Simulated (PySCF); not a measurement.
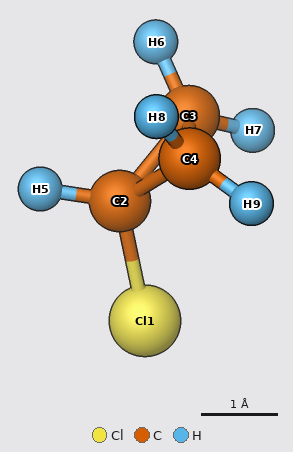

C3H5Cl, before the relaxation. Style: ball-and-stick. Shown from a free direction.

The start comes from GFN2-xTB. Its atoms were then displaced at random by about 0.01 Å.

Theory: PBE0-D3(BJ)/def2-TZVP geometry optimisation, gas phase (PySCF 2.14.0, density-fitted response routines).

```xyz
9

Cl   -1.5647   -1.3690   -0.9026
C    -0.5155   -0.5801    0.2509
C    -0.2029    0.8692    0.0740
C     0.8914   -0.1717   -0.1955
H    -0.6622   -0.9899    1.2319
H    -0.1001    1.4822    0.9693
H    -0.6028    1.3870   -0.7603
H     1.6890   -0.2923    0.4995
H     1.1255   -0.3525   -1.2008
```

Where does the relaxation end?

Answer. Over 7 geometry steps the energy falls by 1.85 kcal/mol. H5 moves most after the best rigid fit: 0.027 Å. Largest moves by element: H 0.027 Å, C 0.026 Å, Cl 0.015 Å. Near-neighbour distances that change, for instance: C2–C4 1.532 → 1.488 Å, C4–H9 1.048 → 1.082 Å, C3–C4 1.534 → 1.503 Å, C3–H7 1.060 → 1.082 Å. Among the angles between lasting bonds that change: C2–C3–H7 119.2° → 117.0°. The run took 66 s on 1 thread of Arm Neoverse V1 (shared host).

History of the run:

| step | E − E(0), kcal/mol |
| --- | --- |
| 0 | 0.00 |
| 1 | 11.18 |
| 2 | 3.67 |
| 3 | -1.23 |
| 4 | -1.80 |
| 5 | -1.83 |
| 6 | -1.85 |
| 7 | -1.85 |

The structure at the end:

```xyz
9

Cl   -1.5667   -1.3547   -0.9083
C    -0.4986   -0.5755    0.2438
C    -0.1843    0.8693    0.0809
C     0.8662   -0.1716   -0.1891
H    -0.6403   -0.9761    1.2379
H    -0.1083    1.4711    0.9781
H    -0.6158    1.3733   -0.7740
H     1.6757   -0.2972    0.5193
H     1.1299   -0.3557   -1.2223
```
